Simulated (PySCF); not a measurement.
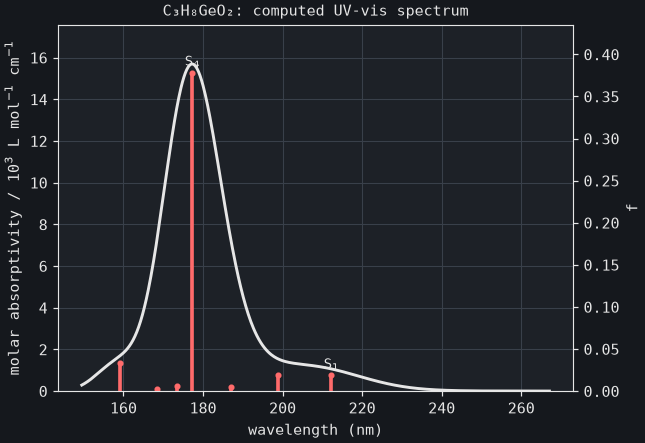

Computed absorption of C₃H₈GeO₂, SMILES C=C(OC)[O][GeH3], singlet. Vertical TDDFT excitations, CAM-B3LYP/def2-SVPD with PySCF, at a GFN2-xTB geometry (no frequency check), gas phase. The lowest 8 singlet states are shown; each is broadened by a Gaussian of 1/e half-width 0.40 eV. Sticks give oscillator strengths (right axis). States within 0.01 eV of each other are merged, with their strengths summed.

Does any vertical transition fall in the visible?

Answer. No singlet lies below 3.1 eV (beyond 400 nm), so at this level no vertical transition falls in the visible.

Where is the lowest singlet, and is it bright?

Answer. S1 lies at 5.84 eV (212 nm) with f = 0.019, mainly HOMO → LUMO+1 (90 %); it is weak.

Note: states above the negative HOMO energy depend on the basis; the tight-binding geometry is rougher than a DFT one and adds to the error; one conformer of a flexible molecule; core orbitals are frozen in the response.

The TDDFT CAM-B3LYP/def2-SVPD run behind this (14 atoms in its input) took 40 s (wall time) on one thread of Intel Xeon Platinum 8488C, with a peak memory of 0.95 GiB. The host was shared with other jobs, which can slow a run.
